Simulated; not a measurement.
# Calculations on C$_{3}$H$_{8}$SSi

## 1. Relaxation

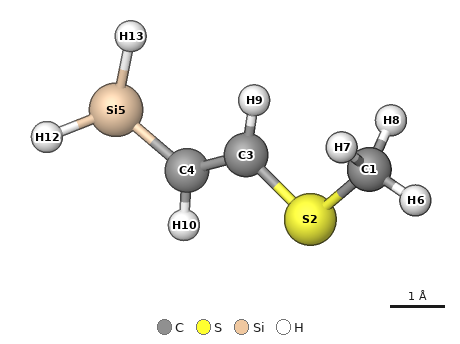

This is the input geometry for a relaxation of C$_{3}$H$_{8}$SSi. Style: ball-and-stick. Shown at a tilt.

The run was meant to prepare an end point of a later path (torsion) calculation, from a guessed geometry; whether the relaxed structure still is that end point isn't judged here.

The calculation used RKS B3LYP/def2-SVP.

The input:
```yaml
crystal:
  periodic: [false, false, false]
  atoms:
    - { symbol: C, position_ang: [-2.5097, -0.1465, 1.2905] }
    - { symbol: S, position_ang: [-1.162, -1.211, 0.9898] }
    - { symbol: C, position_ang: [-0.1386, -0.1585, 0.086] }
    - { symbol: C, position_ang: [1.1608, -0.5847, -0.3311] }
    - { symbol: Si, position_ang: [2.3049, 0.3807, -1.2929] }
    - { symbol: H, position_ang: [-3.3278, -0.6165, 1.8442] }
    - { symbol: H, position_ang: [-2.9625, 0.2283, 0.3326] }
    - { symbol: H, position_ang: [-2.2044, 0.7904, 1.8474] }
    - { symbol: H, position_ang: [-0.4346, 0.8728, -0.0597] }
    - { symbol: H, position_ang: [1.417, -1.6081, -0.1008] }
    - { symbol: H, position_ang: [3.5658, 0.484, -0.499] }
    - { symbol: H, position_ang: [2.5848, -0.249, -2.568] }
    - { symbol: H, position_ang: [1.7269, 1.7833, -1.5242] }
basis:
  gaussian: { orbitals: def2-SVP }
hamiltonian:
  xc: b3lyp
relax:
  f_tol: 0.015
  max_steps: 40
output:
  orbitals: {}
```

Run as
```bash
dft run input.yaml --threads 2 --pin off --max-ram 3072MiB --backend cpu --events-out ev --progress --plain --runs-dir out
```

Q: Where does the relaxation end?

A: The energy falls by 10.6 kcal/mol in 7 geometry steps. Largest force component: 4.6 eV/Å at the start, 0.0053 eV/Å at the end. The atom that moves furthest after the best rigid fit is H11 (0.13 Å). By element the largest moves are H 0.13 Å, C 0.12 Å, S 0.06 Å, Si 0.04 Å. Some distances before and after: C4–Si5 1.779 → 1.866 Å, C3–C4 1.430 → 1.347 Å, C1–S2 1.744 → 1.823 Å, Si5–H12 1.449 → 1.495 Å. Among the angles between lasting bonds that change: S2–C1–H6 113.8° → 106.3°, H7–C1–H8 104.6° → 110.1°, S2–C3–H9 119.3° → 114.4°.

Final geometry:

```xyz
13

C    -2.5665   -0.0544    1.2767
S    -1.1970   -1.2321    1.0334
C    -0.0609   -0.2457    0.1191
C     1.1411   -0.6692   -0.3184
Si    2.3142    0.4158   -1.2817
H    -3.3326   -0.5869    1.8572
H    -3.0022    0.2571    0.3161
H    -2.2390    0.8271    1.8471
H    -0.4063    0.7771   -0.0794
H     1.4407   -1.7023   -0.0939
H     3.6187    0.5809   -0.5699
H     2.6188   -0.1633   -2.6261
H     1.6916    1.7612   -1.4654
```

After the run, drawn alike:

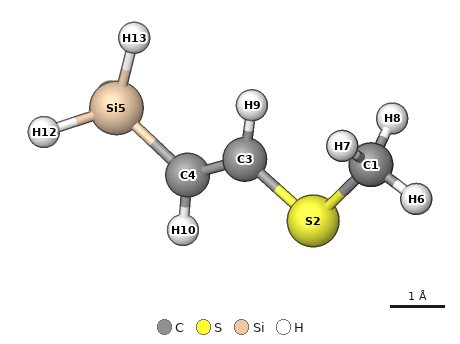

## 2. Relaxation

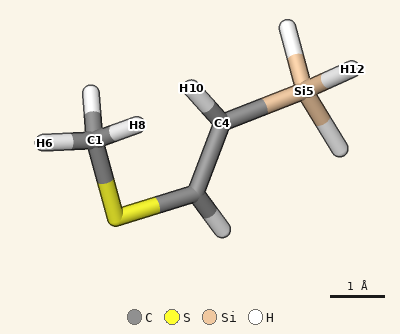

C3H8SSi, before the relaxation. A stick model, seen from a free direction.

The run was meant to prepare an end point of a later path (torsion) calculation, from a guessed geometry; whether the relaxed structure still is that end point isn't judged here.

The calculation used an electronic-structure code, RKS B3LYP/def2-SVP.

Input file:
```yaml
crystal:
  periodic: [false, false, false]
  atoms:
    - { symbol: C, position_ang: [-2.5097, -0.1465, 1.2905] }
    - { symbol: S, position_ang: [-1.162, -1.211, 0.9898] }
    - { symbol: C, position_ang: [-0.1386, -0.1585, 0.086] }
    - { symbol: C, position_ang: [-0.57147, 1.15887, -0.26216] }
    - { symbol: Si, position_ang: [0.38927, 2.35816, -1.15922] }
    - { symbol: H, position_ang: [-3.3278, -0.6165, 1.8442] }
    - { symbol: H, position_ang: [-2.9625, 0.2283, 0.3326] }
    - { symbol: H, position_ang: [-2.2044, 0.7904, 1.8474] }
    - { symbol: H, position_ang: [0.78701, -0.54228, -0.32433] }
    - { symbol: H, position_ang: [-1.53227, 1.45764, 0.12979] }
    - { symbol: H, position_ang: [-0.40221, 2.73763, -2.36768] }
    - { symbol: H, position_ang: [0.64389, 3.53758, -0.35617] }
    - { symbol: H, position_ang: [1.72055, 1.73026, -1.59316] }
basis:
  gaussian: { orbitals: def2-SVP }
hamiltonian:
  xc: b3lyp
relax:
  f_tol: 0.015
  max_steps: 40
output:
  orbitals: {}
```

Command:
```bash
dft run input.yaml --threads 2 --pin off --max-ram 3072MiB --backend cpu --events-out ev --progress --plain --runs-dir out
```

Question: Predict the outcome.

Answer: The energy falls by 0.606 eV in 7 geometry steps. The largest force component goes from 4.1 to 0.0031 eV/Å. The atom that moves furthest after the best rigid fit is H6 (0.40 Å). Largest moves by element: H 0.40 Å, C 0.24 Å, Si 0.21 Å, S 0.05 Å. Among the contacts that change: C4–Si5 1.779 → 1.867 Å, C3–C4 1.430 → 1.349 Å, C1–S2 1.744 → 1.815 Å, Si5–H12 1.449 → 1.495 Å. Among the angles between lasting bonds that change: S2–C3–H9 119.3° → 109.5°, S2–C3–C4 120.7° → 129.9°, S2–C1–H6 113.8° → 106.2°.

Final geometry:

```xyz
13

C    -2.6680   -0.2800    1.4079
S    -1.1472   -1.1671    0.9654
C    -0.2488    0.0233    0.0431
C    -0.5719    1.2930   -0.2777
Si    0.5479    2.3978   -1.2834
H    -3.2765   -0.9861    1.9897
H    -3.2275    0.0232    0.5103
H    -2.4488    0.6023    2.0278
H     0.7047   -0.4105   -0.2841
H    -1.5310    1.7016    0.0622
H    -0.1183    2.8498   -2.5436
H     0.9256    3.6296   -0.5244
H     1.7896    1.6472   -1.6357
```

After the run, drawn alike:

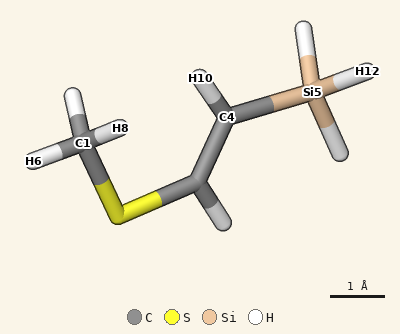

## 3. Path

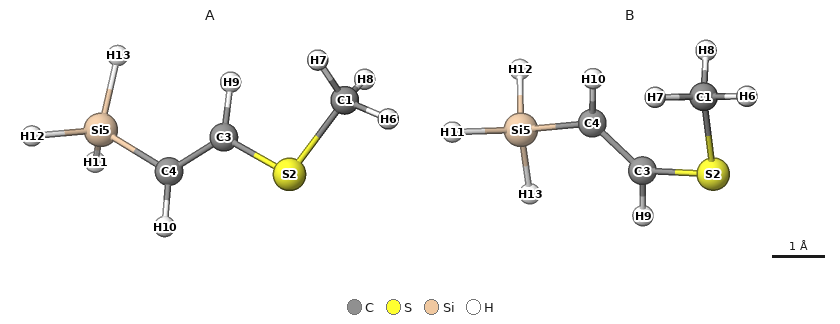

The two relaxed end points of a path for C₃H₈SSi. The picture is a ball-and-stick view, seen at a tilt.

Method: RKS B3LYP/def2-SVP.

Settings: 7 movable images; climbing image; force threshold 0.05 eV/Å; iteration limit 53.

Start:
```xyz
13

C    -2.5663   -0.0541    1.2771
S    -1.1975   -1.2325    1.0323
C    -0.0611   -0.2458    0.1189
C     1.1406   -0.6696   -0.3193
Si    2.3143    0.4157   -1.2817
H    -3.3327   -0.5868    1.8571
H    -3.0020    0.2586    0.3169
H    -2.2382    0.8265    1.8484
H    -0.4058    0.7774   -0.0785
H     1.4396   -1.7031   -0.0959
H     3.6190    0.5793   -0.5699
H     2.6182   -0.1621   -2.6267
H     1.6924    1.7617   -1.4638
```

End:
```xyz
13

C    -2.0805   -0.7089    1.2737
S    -1.9428    0.9733    0.6050
C    -0.3672    0.9656   -0.1643
C     0.5445   -0.0240   -0.2592
Si    2.1800    0.1886   -1.1342
H    -3.0570   -0.7605    1.7749
H    -1.2871   -0.9111    2.0088
H    -2.0473   -1.4608    0.4711
H    -0.1721    1.9497   -0.6091
H     0.3241   -0.9978    0.1943
H     3.3303   -0.0465   -0.2081
H     2.3254   -0.7802   -2.2640
H     2.2704    1.5778   -1.6740
```

What barrier does the band find between them, and by what path?

Answer. Forward barrier 4.9 kcal/mol, backward barrier 6.3 kcal/mol, with image 5 at the top; the reaction energy is −1.4 kcal/mol. The motion is a rotation about the S2–C3 bond by about 180°. No bond forms or breaks between the ends. The band is converged. At the top, the vibrational analysis gives one imaginary mode (118i cm⁻¹), as a transition state must have.

Energies of the converged images:

| image | path (Å) | E (kcal/mol) |
| --- | --- | --- |
| 0 | 0.00 | 0.0 |
| 1 | 0.80 | 0.2 |
| 2 | 1.61 | 0.9 |
| 3 | 2.41 | 2.3 |
| 4 | 3.21 | 4.0 |
| 5 | 4.02 | 4.9 |
| 6 | 5.03 | 3.0 |
| 7 | 6.04 | -0.4 |
| 8 | 7.06 | -1.4 |

The geometry at the top of the path:

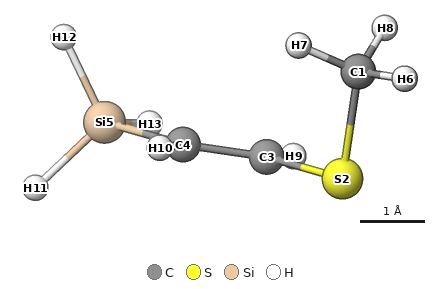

Cost: 5.4 min on 2 threads of Arm Neoverse V1, on a shared host, peak memory 0.3 GiB.
